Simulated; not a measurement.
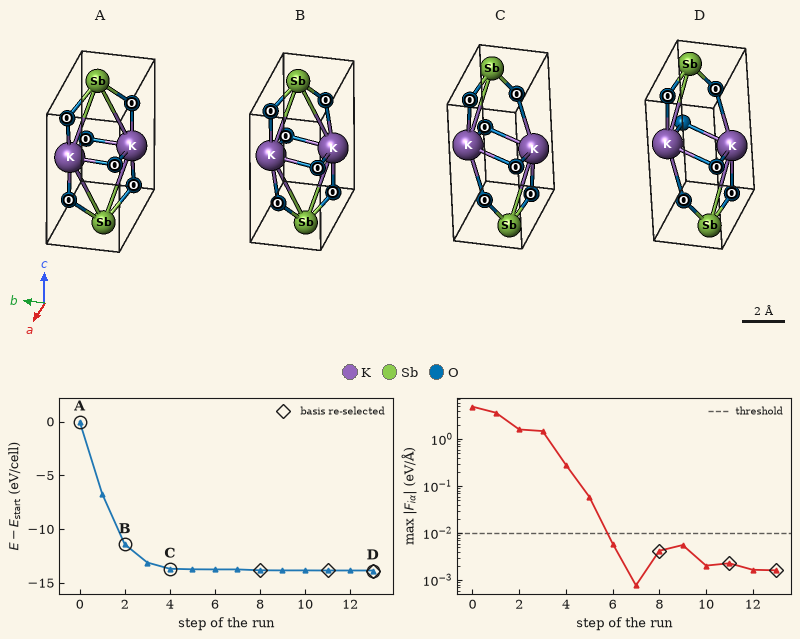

Frames of a relaxation of a crystal of KSbO$_{3}$ (built on the CoNiO3-2 type type), marked on the history of the run. A ball-and-stick model of the cell of the calculation, seen from a free direction.

These are results of DFT, PBEsol, plane waves, PAW, not measurements. (plane-wave cutoff 420 eV; k-point mesh 6 × 4 × 4; occupations fermi dirac; smearing width 0.03 eV; no spin polarisation; cell and atoms relaxed; force threshold 0.01 eV/Å; at most 120 steps)

Describe the path.

Answer. The largest moves relative to the cell, 0.63 Å, are those of O atoms. Largest moves by element: O 0.63 Å, Sb 0.36 Å, K 0.34 Å. Cell: a 5.739 → 5.417 Å (−5.6 %), b 5.740 → 5.416 Å (−5.6 %), c 6.266 → 6.831 Å (+9.0 %), α 90.4° → 90.0°, β 116.8° → 113.4°, γ 119.3° → 120.0°. Volume +0.4 %. Some distances before and after: K–O 2.180 → 2.874 Å, K–O 2.245 → 2.874 Å, K–Sb 4.072 → 4.667 Å, K–Sb 4.123 → 4.667 Å. Bond angles that change, for instance: K–O–K 98.3° → 73.5°, K–O–K 96.8° → 73.5°, K–O–K 96.5° → 73.5°. Within 0.06 Å the space group is P-1 at the start and R-3 at the end; at a tighter tolerance small leftover displacements or strains of the cell lower it. Over 10 accepted moves (13 points after the start) the energy falls by 13.846 eV per cell of the calculation. The largest force component goes from 4.9 to 0.0016 eV/Å. Pressure: −3.40 GPa at the start and 0.02 GPa at the end. The SCF was repeated 3 times at an unchanged geometry on a basis and grid sized afresh for the cell, which shifted the energy by 79.1 meV per cell of the calculation at most. Cost: 3.7 min on 4 threads of Intel(R) Xeon(R) Processor @ 2.50GHz (Skylake/Cascade Lake), with other jobs on the host, peak memory 0.7 GiB. From step 0 to 2: O atoms move most (0.38 Å), volume −7.1 %, energy −11.410 eV per cell of the calculation. From step 2 to 4: K atoms move most (0.28 Å), volume +3.9 %, energy −2.275 eV per cell of the calculation. From step 4 to 13: K atoms move most (0.08 Å), volume +4.1 %, energy −0.162 eV per cell of the calculation.
